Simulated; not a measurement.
**CF₂OSi: density, localisation and related maps**

Input file:

```
crystal:
  periodic: [false, false, false]
  atoms:
    - {symbol: C, position_ang: [0.749474, -1.063389, -0.795308]}
    - {symbol: F, position_ang: [0.515173, 0.735988, 1.445432]}
    - {symbol: F, position_ang: [-1.516593, -0.682994, 0.946788]}
    - {symbol: O, position_ang: [1.161213, -1.287939, -1.832347]}
    - {symbol: Si, position_ang: [-0.538286, 0.417264, 0.237154]}
basis:
  gaussian:
    orbitals: def2-TZVPD
total_charge: 0
hamiltonian:
  xc: {name: PBE0}
output:
  forces: true
  orbitals: {seedname: orbitals}
```

Launched as:

```sh
dft run input.yaml --threads 1 --pin off --max-ram 2610MiB --events-out events.jsonl --progress --plain --runs-dir runs
```

Geometry: r2SCAN-D4/def2-SVP.

These are results of isolated molecule in a Gaussian basis; Kohn-Sham density functional theory, functional PBE0, not measurements.

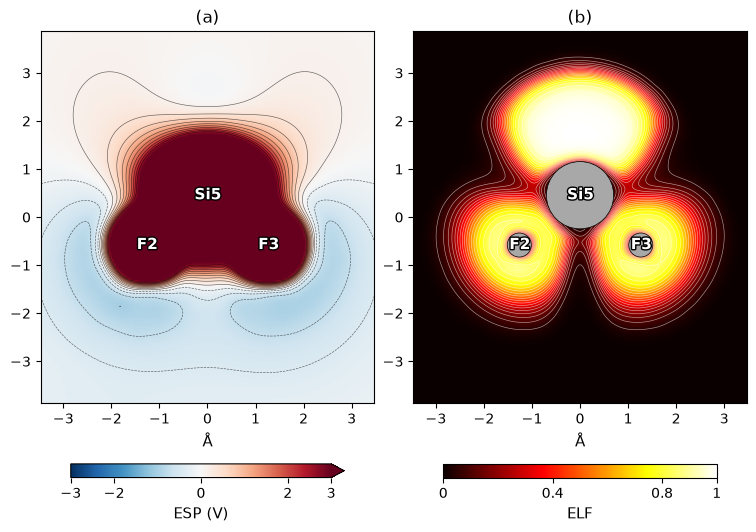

Figure 1. (a) electrostatic potential; (b) ELF on the plane of atoms F2, Si5 and F3. Grey discs cover the atomic cores in the ELF map.

**What do the fields say about this system?**

- The section cuts through F and Si sites.
- Si–F (1.63 Å): the ELF peaks at about 0.85 in the valence shell of F, 0.6 Å from its nucleus, and is about 0.55 at the midpoint.
- The ELF also peaks beside F2, F3 and Si5, away from the bonds: lone-pair regions.
- In this plane, outside the dense part of the molecule, the potential is most negative (−1.0 V) near F2 and F3.

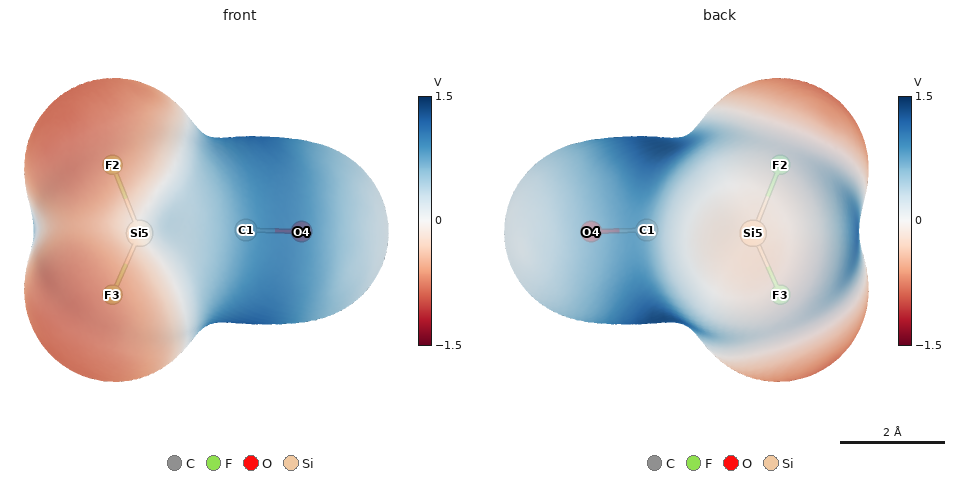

Figure 2. The molecular electrostatic potential painted on the density surface at 0.001 e/bohr³, seen from the front and from behind; the colour scale runs from red (negative) to blue (positive).

**Describe the electrostatic potential map.**

The most negative region (about −0.8 V, or −18 kcal/mol for a unit charge) lies over F2 and F3, the most positive (about +1.4 V, or +32 kcal/mol for a unit charge) over C1 and Si5.

**How polar is the molecule by this calculation?**

Its dipole moment is 1.92 D.

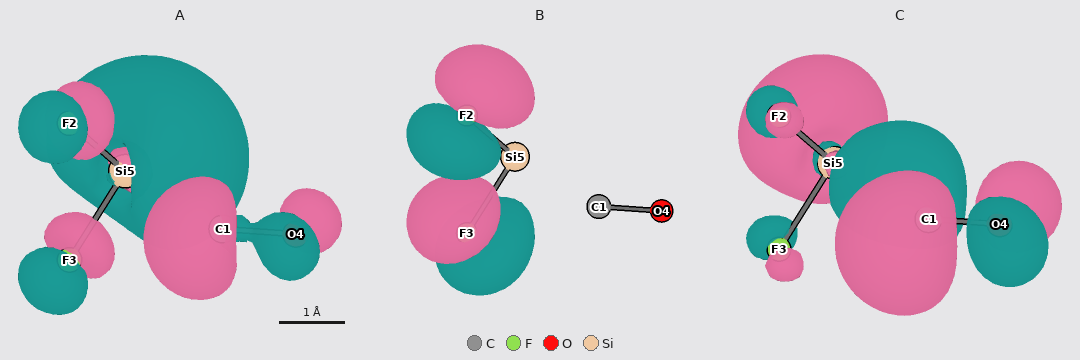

Figure 3. Three frontier orbitals at ±0.1 Å⁻³ᐟ² (teal and pink are the two phases), in no order.

**Which picture is the HOMO−1, the HOMO and the LUMO?**

B is the HOMO−1 (−11.74 eV). It lies mainly on F2 (about 45 %) and F3 (about 45 %); largely a combination of lone pairs on F2 and F3. A is the HOMO (−7.55 eV). By Hirshfeld shares it lies mainly on Si5 (about 65 %), C1 (about 15 %), F3 (about 10 %) and F2 (about 10 %). C is the LUMO (−2.88 eV). Its weight (Hirshfeld) is mainly on C1 (about 40 %), Si5 (about 35 %) and O4 (about 20 %).

**What is the HOMO–LUMO gap?**

4.67 eV between the orbital energies.

Cost: the run behind this (5 atoms in its input) took 7.5 s of wall time on one thread of Arm Neoverse V1. The host was shared, so the time is rough. The program was a development build.
